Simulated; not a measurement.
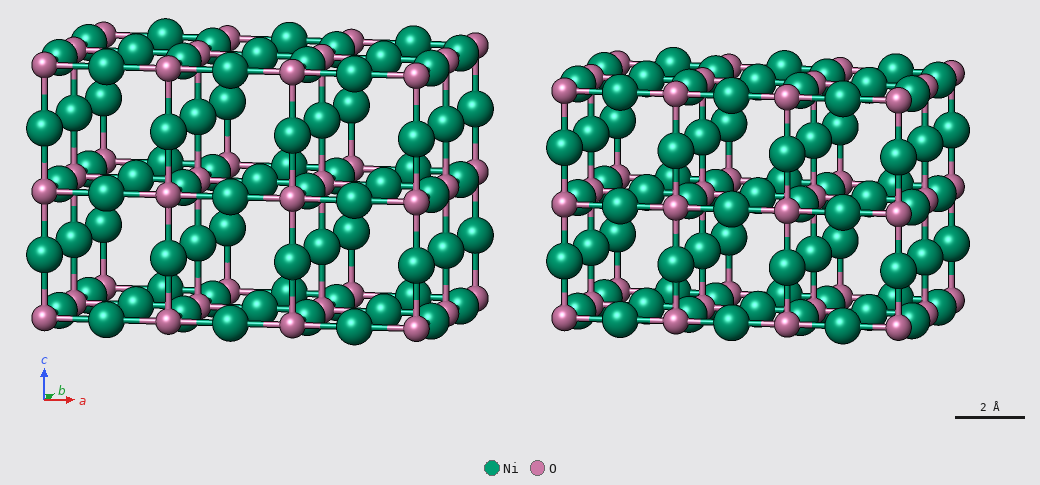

Two geometries of a crystal of Ni3O (a generated structure, set up in Pm-3m) (coarse preliminary run), drawn at one scale. One is the start of a relaxation, the other its converged end. A ball-and-stick model of the cell of the calculation, repeated 3 × 2 × 2 with one cell outlined, seen slightly off an axis.

Theory: DFT PBE, scalar-relativistic, plane waves, PAW. Set-up: plane-wave cutoff 420 eV; k-point mesh 6 × 6 × 6; occupations gaussian; smearing width 0.1 eV; collinear spin; cell and atoms relaxed; force threshold 0.04 eV/Å; at most 70 steps.

### Which of the two is the end point?

The left one is the relaxed one. The atoms keep their places relative to the cell (all moves are under 0.005 Å). Cell: a = b = c 3.357 → 3.738 Å (+11.3 %). Volume +38.0 %. Near-neighbour distances that change, for instance: Ni–Ni 2.374 → 2.643 Å, Ni–O 1.679 → 1.869 Å. The space group stays Pm-3m (No. 221). Over 6 accepted moves (8 points after the start) the energy falls by 3.069 eV per cell of the calculation. All forces vanish by symmetry, so only the cell relaxes. The pressure goes from 93.09 to 0.07 GPa. At 2 points the geometry stayed and the basis and grid were re-selected for the new cell (energy shift of 0.161 eV per cell of the calculation at most each time). The program noted that the starting moments weren't kept. The run may lie on a higher electronic state than the lowest, so the end point isn't shown to be the ground-state structure. The run took 4.5 min on 1 thread of Intel(R) Xeon(R) Processor @ 2.50GHz (Skylake/Cascade Lake), on a shared host, peak memory 0.45 GiB.
